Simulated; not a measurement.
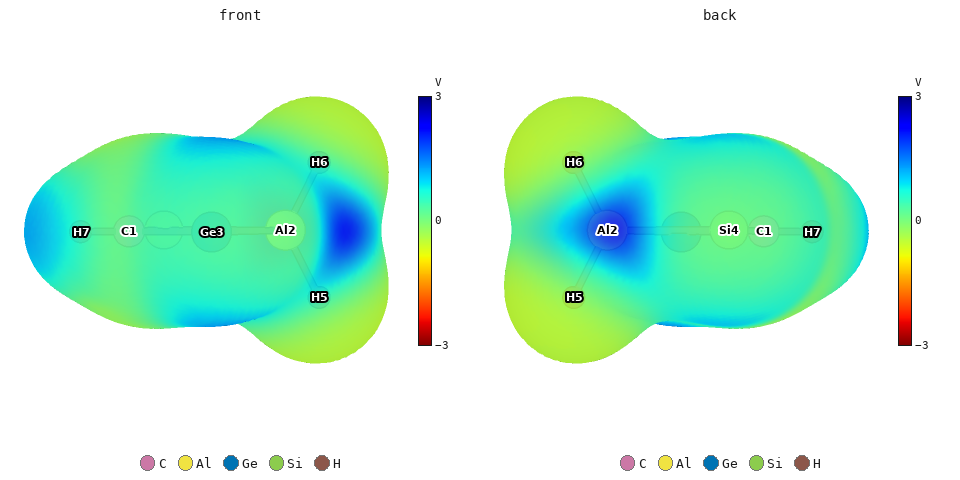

Figure. CH$_{3}$AlGeSi. The molecular electrostatic potential painted on the density surface at 0.002 e/bohr³, seen from the front and from behind; red is negative and blue positive.

Geometry: PBE0-D3(BJ)/def2-SVP.

The calculation used isolated molecule in a Gaussian basis; Kohn-Sham density functional theory, functional PBE0.

The calculation's input:

```
crystal:
  periodic: [false, false, false]
  atoms:
    - {symbol: C, position_ang: [-1.343881, 1.316190, 0.535292]}
    - {symbol: Al, position_ang: [0.281213, -1.692824, -0.209948]}
    - {symbol: Ge, position_ang: [-1.068845, -0.265356, 1.491551]}
    - {symbol: Si, position_ang: [-0.462107, 0.641786, -0.835931]}
    - {symbol: H, position_ang: [-0.546331, -2.857105, -0.912457]}
    - {symbol: H, position_ang: [1.834885, -1.824678, 0.110396]}
    - {symbol: H, position_ang: [-1.854614, 2.248987, 0.782198]}
basis:
  gaussian:
    orbitals: def2-TZVPD
output: {forces: true, orbitals: {seedname: orbitals}}
hamiltonian:
  xc: pbe0
```

Run with:

```sh
dft run input.yaml --threads 1 --pin off --max-ram 2610MiB --events-out events.jsonl --progress --plain --runs-dir runs
```

Which sites attract a positive test charge, and which a negative one?

Answer. A positive charge is drawn to the negative regions and a negative charge to the positive ones. The most negative region (about −0.5 V, or −12 kcal/mol for a unit charge) lies over H5 and H6, the most positive (about +2.0 V, or +46 kcal/mol for a unit charge) over Al2.

How polar is the molecule by this calculation?

Answer. Its dipole moment is 1.35 D.

Cost: the run behind this (7 atoms in its input) took 21 s of wall time on one thread of Intel Xeon at 2.5 GHz (Skylake/Cascade Lake). The host was shared, and the program was a development build.
